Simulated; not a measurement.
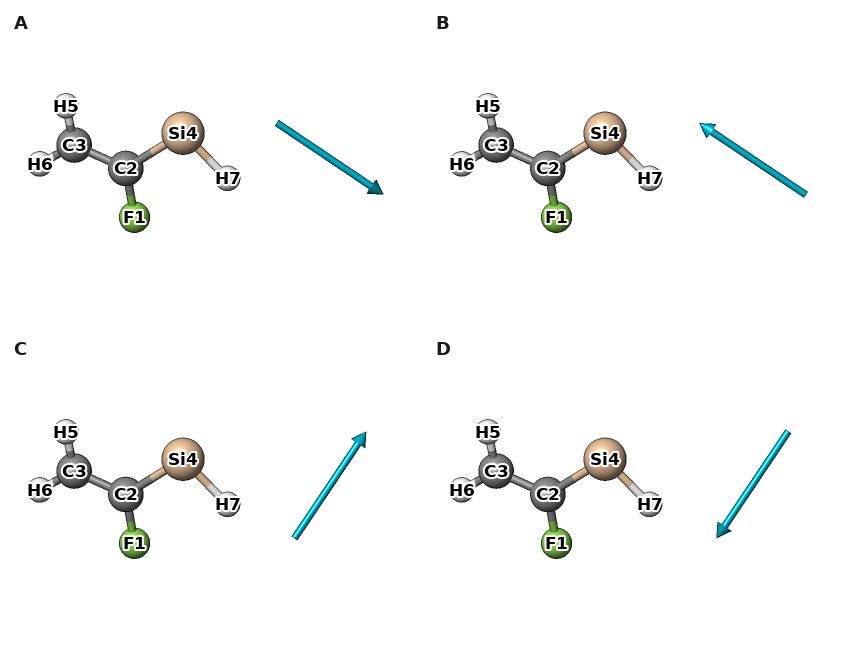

The same molecule four times, each with an arrow. The computed structure is the end point of a PBE0-D4/def2-TZVP optimisation. No frequency run is at hand to confirm it as a minimum. Level of theory: RKS PBE0-D4/def2-TZVP.

**Which arrow points along the dipole moment, from the negative to the positive end?**

B. The dipole moment is 1.31 D; it points from the side of H7 to the side of H5 (the outermost atoms at the two ends).

Time and hardware: a run of the PBE0-D4/def2-TZVP calculation behind this (7 atoms in its input) needed 20 s of wall time on 2 threads of Arm Neoverse V2. The host was shared, so the time is rough. The program was a development build.
